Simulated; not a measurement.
**W3Se6 sheet: levels of theory**

Aim: for W3Se6 sheet, compare levels of theory; the runs are relaxing the atoms and single point.

Computed with an electronic-structure code (DFT PBE+D3(BJ), scalar-relativistic, plane waves, PAW, and further levels as typed in the inputs, unless a step's input says otherwise).

## 1. The system as given

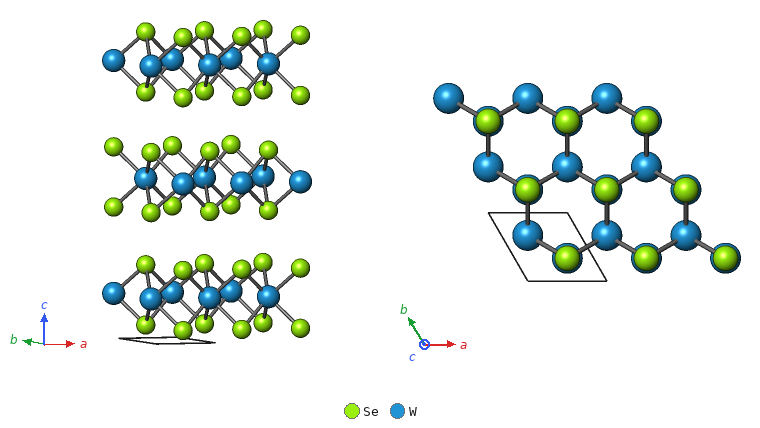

Start, viewed from the side (left, normal up) and from above (right); selenium green, tungsten blue. 3×3×1 cells are drawn.

Coordinates:

```xyz
9
Lattice="3.2820 0.0000 0.0000 -1.6410 2.8423 0.0000 0.0000 0.0000 34.3100" Properties=species:S:1:pos:R:3 pbc="T T T"
Se    1.6410    0.9474    9.0000
W     0.0000    1.8949   10.6750
Se    1.6410    0.9474   12.3500
Se    0.0000    1.8949   15.4800
W     1.6410    0.9474   17.1550
Se    0.0000    1.8949   18.8300
Se    1.6410    0.9474   21.9600
W     0.0000    1.8949   23.6350
Se    1.6410    0.9474   25.3100
```

## 2. Relaxing the atoms: W3Se6 sheet, no spin

File input.yaml:

```yaml
crystal:
  lattice:
    - [3.282, 0.0, 0.0]
    - [-1.641, 2.8422953752, 0.0]
    - [0.0, 0.0, 34.31]
  atoms:
    - { symbol: Se, position: [0.6666666667, 0.3333333333, 0.2623141941] }
    - { symbol: W, position: [0.3333333333, 0.6666666667, 0.3111337802] }
    - { symbol: Se, position: [0.6666666667, 0.3333333333, 0.3599533664] }
    - { symbol: Se, position: [0.3333333333, 0.6666666667, 0.4511804139] }
    - { symbol: W, position: [0.6666666667, 0.3333333333, 0.5] }
    - { symbol: Se, position: [0.3333333333, 0.6666666667, 0.5488195861] }
    - { symbol: Se, position: [0.6666666667, 0.3333333333, 0.6400466336] }
    - { symbol: W, position: [0.3333333333, 0.6666666667, 0.6888662198] }
    - { symbol: Se, position: [0.6666666667, 0.3333333333, 0.7376858059] }
  periodic: [true, true, false]
scf:
  occupations: { method: gaussian, width: 0.02 }
  n_extra_bands: 6
output:
  forces: true
  stress: false
  write_density: true
  write_potential: true
  elf: true
  volumetric_format: npy
kpoints:
  mp_grid: { grid: [12, 12, 1] }
hamiltonian:
  xc: pbe
  dispersion: d3bj
relax:
  f_tol: 0.005
  max_steps: 100
```

On the command line:

```console
$ dft run input.yaml --threads 8 --pin off --max-ram 32768MiB --backend cpu --events-out ev --progress --plain --runs-dir out
```

The program printed, cut to the lines that bear on the results:

```text
Warning: crystal.periodic: the lattice vector that does not repeat stood 0.000° off the slab's normal, 34.310 Å along it as the deck builds it. The run solves the slab on a vector along the normal, 56.420 Å long, with every atom where it was (on the deck's vector they left 18.00 Å outside [...]
Warning: RAYON_NUM_THREADS=8 ignored (pool sized by the plan → 8); use --threads N
[...]
scf.n_extra_bands = 6 over 69 filled bands (N_el = 138.0): the run solves 75 bands
[...]
Pseudopotentials: kind: paw
Pseudopotential: Se, paw, valence charge 16, recommended cutoff 420 eV (normal), Se.paw
Pseudopotential: W, paw, valence charge 14, recommended cutoff 420 eV (normal), W.paw
Functional definition: PBE
[...]
Crystal: 9 atoms, lattice volume = 526.309 Å³
Basis set: ecut = 420 eV, 10485 PW (Γ), exchange–correlation on 48×48×768 points (8 copies of the dense FFT grid, shifted against one another)
Bands: 75, of which v1, the nominal top of the filled ones, is band 69 counted from 1 (68 counted from 0)
Symmetry: 12 space group operations
Space group: P-6m2 (ITA 187), of the structure as read, at distance tolerance 8.1e-5 Å
k-points: 19 of 144 (time reversal used)
[...]
SCF iter   1: F=—  HF=-63977.632928 eV  |F-HF|=—  |Δ(HF+E_count)|=         —  Δρ=2.71e-3  dr2=7.15e-2  ethr=1.77e-3  ⟨swp⟩=11.1  Hψ=7579  notcnv=0
[...]
relax step   1: F+E_penalty+E_count = -63977.64461946 eV  Δ(F+E_penalty+E_count) = +0.000e0 eV  max|allowed force component| = 2.082e-1 eV/Å  Δτ_max = 0.0000 Å  (8 SCF iters, dr2 threshold 6.25e-7 eV, accepted)
[...]
relax step   4: F+E_penalty+E_count = -63977.65441464 eV  Δ(F+E_penalty+E_count) = -1.913e-4 eV  max|allowed force component| = 7.490e-3 eV/Å  Δτ_max = 0.0181 Å  (8 SCF iters, accepted)
[...]
WARN: The output density's exchange-correlation potential varies sharply where the density is thin. Do not read a vacuum level from v_tot or v_xc, or from such a field of the output density. On a cell that repeats whose density bears no net charge and no dipole along the vacuum's axis use [...]
SCF converged after 5 iterations
Free energy (F): -63977.654418 eV
[...]
E sigma→0 (E₀):  -63977.654418 eV
Fermi energy:    -4.275671 eV
[...]
--- Forces (eV/Å), atoms counted from 1 ---
  atom   1  Se     0.00000000     0.00000000    -0.00106390
  atom   2  W      0.00000000     0.00000000     0.00126905
  atom   3  Se     0.00000000    -0.00000000    -0.00023757
  atom   4  Se    -0.00000000    -0.00000000     0.00218612
  atom   5  W      0.00000000     0.00000000     0.00000000
  atom   6  Se    -0.00000000    -0.00000000    -0.00218612
  atom   7  Se     0.00000000    -0.00000000     0.00023757
  atom   8  W      0.00000000     0.00000000    -0.00126905
[...]
--- Band table (eV; the first three rows and the last of 19) ---
[...]
--- Relaxed structure (5 steps of the walk, 4 accepted, 0 SCFs on fresh bases) ---
  F+E_penalty+E_count = -63977.65441804 eV   max|allowed force component| = 2.186e-3 eV/Å
  cell:  # Å, volume = 526.3091 Å³
    - [3.2819999999881486, 0.0, 0.0]
    - [-1.6409999999940743, 2.8422953752102638, 0.0]
    - [0.0, 0.0, 56.420000001716005]
  atoms:
    - { symbol: Se, position: [0.6666666666666667, 0.33333333333333326, 0.16077766706550226] }
    - { symbol: W, position: [0.3333333333333333, 0.6666666666666665, 0.19064353753409488] }
    - { symbol: Se, position: [0.6666666666666667, 0.33333333333333326, 0.22049869016204945] }
    - { symbol: Se, position: [0.3333333333333333, 0.6666666666666665, 0.274220944348091] }
    - { symbol: W, position: [0.6666666666666667, 0.33333333333333326, 0.3040588443721771] }
    - { symbol: Se, position: [0.3333333333333333, 0.6666666666666665, 0.3338967443962632] }
    - { symbol: Se, position: [0.6666666666666667, 0.33333333333333326, 0.3876189985823048] }
    - { symbol: W, position: [0.3333333333333333, 0.6666666666666665, 0.4174741512102593] }
    - { symbol: Se, position: [0.6666666666666667, 0.33333333333333326, 0.44734002167885206] }
```

It took 42 s on 8 threads of Intel Xeon Platinum 8488C (Sapphire Rapids), shared host; peak memory 2.3 GiB.

The steps of the relaxation:

```
step  energy from step 1 (eV/cell)  largest force component (eV/Å)
   1                        0.0000                          0.2082
   2                        0.0125                          0.3483
   3                       -0.0096                          0.0120
   4                       -0.0098                          0.0075
   5                       -0.0098                          0.0022
```

Step 1 is the start. Step 2 was tried and not accepted.

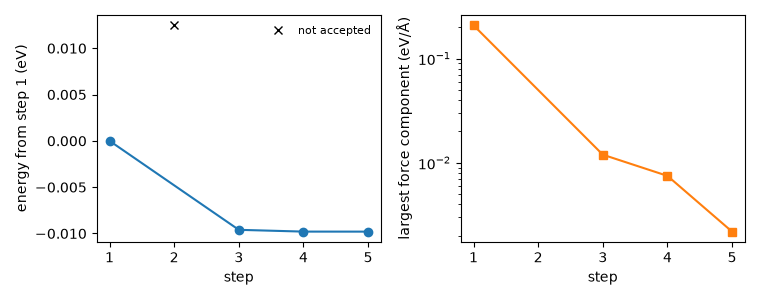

Energy and largest force along the relaxation.

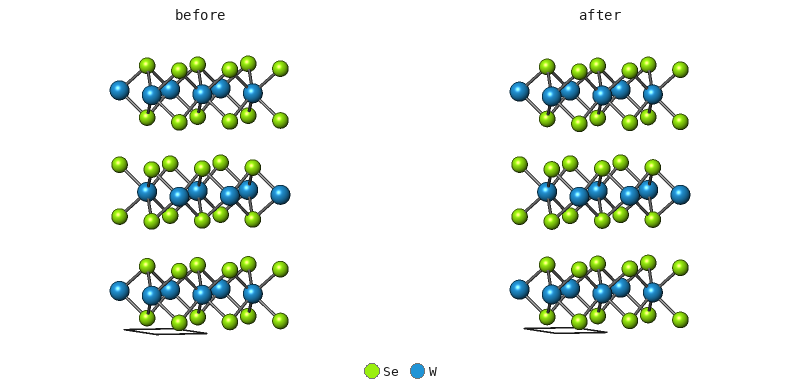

The structure before (left) and after (right) the relaxation, drawn at the same scale.

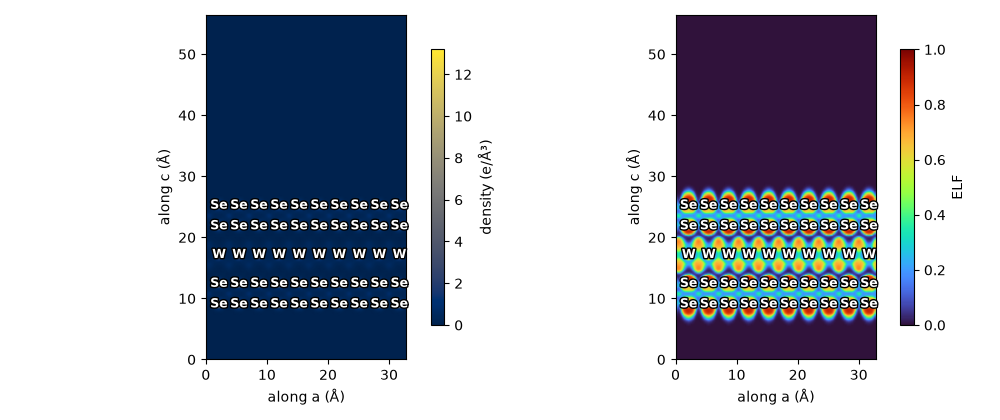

Density (left) and ELF (right) in a lattice plane of the grid's cell (edges 3.28 and 56.42 Å, at 0.333 of the third edge), which holds Se and W. Only atoms in the plane are labelled; the density scale stops at 13.19 e/Å³. Both are smooth fields of the valence electrons: close to the nuclei they are not physical.

Maxima of ELF outside the ion cores: 0.90 beside Se, off the lines to its neighbours, 0.9 Å from Se; 0.79 on the Se–W line, 0.8 Å from Se; 0.51 between the atoms, 1.9 Å from W.

## 3. Single point: HSE06, mesh 6×6×1

It takes the final geometry of step 2.

File input.yaml:

```yaml
crystal:
  lattice:
    - [3.282, 0.0, 0.0]
    - [-1.641, 2.8422953752, 0.0]
    - [0.0, 0.0, 56.4200000017]
  atoms:
    - { symbol: Se, position: [0.6666666667, 0.3333333333, 0.1607776671] }
    - { symbol: W, position: [0.3333333333, 0.6666666667, 0.1906435375] }
    - { symbol: Se, position: [0.6666666667, 0.3333333333, 0.2204986902] }
    - { symbol: Se, position: [0.3333333333, 0.6666666667, 0.2742209443] }
    - { symbol: W, position: [0.6666666667, 0.3333333333, 0.3040588444] }
    - { symbol: Se, position: [0.3333333333, 0.6666666667, 0.3338967444] }
    - { symbol: Se, position: [0.6666666667, 0.3333333333, 0.3876189986] }
    - { symbol: W, position: [0.3333333333, 0.6666666667, 0.4174741512] }
    - { symbol: Se, position: [0.6666666667, 0.3333333333, 0.4473400217] }
  periodic: [true, true, false]
scf:
  occupations: { method: gaussian, width: 0.01 }
  n_extra_bands: 8
output:
  eigenvalues: true
  eigenstates:
    kpoints:
      - [0.0, 0.0, 0.0]
      - [0.016667, 0.016667, 0.0]
      - [0.033333, 0.033333, 0.0]
      - [0.05, 0.05, 0.0]
      - [0.066667, 0.066667, 0.0]
      - [0.1, 0.1, 0.0]
      - [0.133333, 0.133333, 0.0]
      - [0.166667, 0.166667, 0.0]
      - [0.2, 0.2, 0.0]
      - [0.233333, 0.233333, 0.0]
      - [0.25, 0.25, 0.0]
      - [0.266667, 0.266667, 0.0]
      - [0.283333, 0.283333, 0.0]
      - [0.3, 0.3, 0.0]
      - [0.316667, 0.316667, 0.0]
      - [0.333333, 0.333333, 0.0]
      - [0.35, 0.35, 0.0]
      - [0.366667, 0.366667, 0.0]
      - [0.383333, 0.383333, 0.0]
      - [0.4, 0.4, 0.0]
      - [0.025, 0.0, 0.0]
      - [0.05, 0.0, 0.0]
      - [0.075, 0.0, 0.0]
      - [0.1, 0.0, 0.0]
      - [0.5, 0.0, 0.0]
    top_band: c8
    e_range: [-2.5, 2.5]
kpoints:
  mp_grid: { grid: [6, 6, 1] }
hamiltonian:
  xc: hse06
```

On the command line:

```console
$ dft run input.yaml --threads 8 --pin off --max-ram 32768MiB --backend cpu --events-out ev --progress --plain --runs-dir out
```

The program printed, cut to the lines that bear on the results:

```text
Warning: RAYON_NUM_THREADS=8 ignored (pool sized by the plan → 8); use --threads N
scf.n_extra_bands = 8 over 69 filled bands (N_el = 138.0): the run solves 77 bands
[...]
[... 3 set-up lines as earlier in the session ...]
Functional definition: HSE06
[...]
Crystal: 9 atoms, lattice volume = 526.309 Å³
Basis set: ecut = 420 eV, 10485 PW (Γ)
Bands: 77, of which v1, the nominal top of the filled ones, is band 69 counted from 1 (68 counted from 0)
[... 2 set-up lines as earlier in the session ...]
k-points: 7 of 36 (time reversal used)
[...]
SCF iter   1: F=—  HF=-63973.806743 eV  |F-HF|=—  |Δ(HF+E_count)|=         —  Δρ=3.87e-3  dr2=1.59e-1  ethr=1.77e-3  ⟨swp⟩=6.7  Hψ=2232  notcnv=0
[...]
SCF 2 stopped early in 9 iterations: F = -63985.728060 eV  dr2 = 1.50e-5
hybrid outer 1: dexx = +3.517e-2 eV, tail = 3.30e-4 eV
[...]
Frozen-core exchange: fock
[...]
SCF iter   6: F=-63985.728912 eV  HF=-63985.728912 eV  |F-HF|=5.62e-9  |Δ(HF+E_count)|=   2.00e-8  Δρ=9.00e-7  dr2=9.71e-8  ethr=4.93e-12  ⟨swp⟩=3.7  Hψ=2236  notcnv=0
[...]
hybrid outer 2: dexx = +7.668e-6 eV, tail = 3.45e-7 eV, Δε = 7.84e-3 eV (about 4.56e-4 eV left of the loop's levels)
NSCF: frozen V_eff on 25 k-points
hybrid SCF converged: 2 outer / 15 inner (+8 warm-up), last move |dexx| = 7.67e-6 eV, tail = 3.45e-7 eV
Stability not checked: this state was not tested for a lower state beside it, because the functional holds exact exchange (a hybrid, or Hartree-Fock), whose exchange loop this test does not read (fock_operator; see scf.lower_state_search)
Free energy (F): -63985.728913 eV
Frozen-core exchange: fock
[...]
E sigma→0 (E₀):  -63985.728913 eV
Fermi energy:    -4.403255 eV
[...]
--- Band table (eV; the first three rows and the last of 7) ---
[...]
  the weakly bound empty levels are not read free of the cell's end (exact_exchange)
```

Run time: 11 min. Hardware: 8 threads of Intel Xeon Platinum 8488C (Sapphire Rapids), shared host; peak memory 10 GiB.

## 4. Single point: HSE06 with spin-orbit coupling

It takes the final geometry of step 2.

Changes to input.yaml since step 3:

```diff
@@ -54 +54,5 @@
   xc: hse06
+  pseudopotentials: { kind: paw_fr }
+magnetization:
+  noncollinear: true
+  spin_orbit: true
```

On the command line:

```console
$ dft run input.yaml --threads 8 --pin off --max-ram 32768MiB --backend cpu --events-out ev --progress --plain --runs-dir out
```

The program printed, cut to the lines that bear on the results:

```text
Warning: RAYON_NUM_THREADS=8 ignored (pool sized by the plan → 8); use --threads N
scf.n_extra_bands = 8 over 138 filled bands (N_el = 138.0): the run solves 146 bands
[...]
Pseudopotentials: kind: paw_fr
Pseudopotential: Se, paw_fr, valence charge 16, recommended cutoff 420 eV (normal), Se.paw#standard-fr
Pseudopotential: W, paw_fr, valence charge 14, recommended cutoff 420 eV (normal), W.paw#standard-fr
[... 1 set-up line as earlier in the session ...]
[...]
non-collinear run that drives no moment, with spin-orbit: no starting moment large enough to seed its density (crystal.atoms[].spin), no starting occupations that ask for one, no magnetisation constraint and no magnetic field, so the semilocal B_xc is pinned to zero
Crystal: 9 atoms, lattice volume = 526.309 Å³
Basis set: ecut = 420 eV, 10485 PW (Γ)
Bands: 146, of which v1, the nominal top of the filled ones, is band 138 counted from 1 (137 counted from 0)
[...]
Magnetization: |M| = 0.0000 μB,  M = (+0.0000, +0.0000, +0.0000) μB
Absolute magnetization: 0.0000 μB (∫|m|)
  site 0: m = (+0.0000, +0.0000, +0.0000) μB, |m| = 0.0000 μB  (R = 1.05 Å)
  site 1: m = (+0.0000, +0.0000, +0.0000) μB, |m| = 0.0000 μB  (R = 1.05 Å)
  site 2: m = (+0.0000, +0.0000, +0.0000) μB, |m| = 0.0000 μB  (R = 1.05 Å)
  site 3: m = (+0.0000, +0.0000, +0.0000) μB, |m| = 0.0000 μB  (R = 1.05 Å)
  site 4: m = (+0.0000, +0.0000, +0.0000) μB, |m| = 0.0000 μB  (R = 1.05 Å)
  site 5: m = (+0.0000, +0.0000, +0.0000) μB, |m| = 0.0000 μB  (R = 1.05 Å)
  site 6: m = (+0.0000, +0.0000, +0.0000) μB, |m| = 0.0000 μB  (R = 1.05 Å)
  site 7: m = (+0.0000, +0.0000, +0.0000) μB, |m| = 0.0000 μB  (R = 1.05 Å)
  site 8: m = (+0.0000, +0.0000, +0.0000) μB, |m| = 0.0000 μB  (R = 1.05 Å)
Free energy (F): -63999.116594 eV
Frozen-core exchange: fock
[...]
E sigma→0 (E₀):  -63999.116594 eV
Fermi energy:    -4.372421 eV
[...]
--- Band table (eV; the first three rows and the last of 7) ---
[...]
  the weakly bound empty levels are not read free of the cell's end (exact_exchange)
```

Wall time 78 min (8 threads of Intel Xeon Platinum 8488C (Sapphire Rapids), shared host); peak memory 28 GiB.

## 5. The runs side by side

```
step                           level   k mesh  energy (eV)  gap on the mesh (eV)    time
   2                      PBE+D3(BJ)  12×12×1   -63977.654                  1.10    42 s
   3                           HSE06    6×6×1   -63985.729                  1.58  11 min
   4  HSE06 with spin-orbit coupling    6×6×1   -63999.117                  1.49  78 min
```

Totals of different systems or levels have different zeros; only balanced differences at one level mean anything.

**Reading.** The rows set the runs side by side; convergence of the settings was not tested in this session.
